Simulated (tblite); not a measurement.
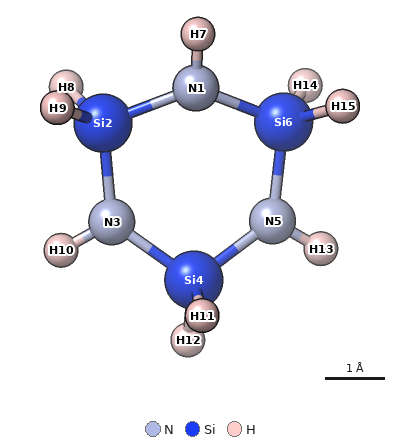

*The structure (ball-and-stick view, seen on its broad side; atoms are numbered from 1 in the order of the input).*

Bond lengths as drawn: H–N 1.01 Å, H–Si 1.47 Å and N–Si 1.73 Å.

Relaxed scan, with input and output: Si3N3H9

Si3N3H9, computed with GFN2-xTB relaxed scan under a harmonic restraint, gas phase (tblite 0.8.0).

**Input file**
```
{"job": {"xc": "GFN2-xTB", "basis": "xTB", "coordinate": [["t", [4, 5, 0, 1], 1.0]], "kind": "drive"}, "charge": 0, "multiplicity": 1}
N      1.271756     0.916622    -0.127658
Si     1.608964    -0.680602     0.431668
N      0.142105    -1.579253     0.299623
Si    -1.375472    -1.093613    -0.363974
N     -1.484357     0.616177    -0.154237
Si    -0.218176     1.785912    -0.082882
H      2.084010     1.480924    -0.307003
H      2.034541    -0.705245     1.841201
H      2.656747    -1.225753    -0.444859
H      0.215488    -2.551052     0.545264
H     -1.467227    -1.457039    -1.788869
H     -2.446781    -1.725070     0.416948
H     -2.413587     0.997655    -0.187486
H     -0.381130     2.559445     1.159492
H     -0.231292     2.668882    -1.259141
```

The first line tells a small driver script what to run in tblite; the rest is the geometry in Å.

Hardware: 1 CPU thread, shared host.

Run as:
```bash
OMP_NUM_THREADS=1 python <driver script> task.json out
```

**Output**
```
point  coordinate     E/eV
  0    -14.500     -508.68739
  1     -0.100     -508.68198
  2     14.400     -508.67788
  3     28.800     -508.67378
```

**Results in brief**

- outcome: converged
- wall time: 0.8 s
- peak memory: 0.19 GiB

Hardware: one thread of Arm Neoverse V2. The machine was shared with other jobs.
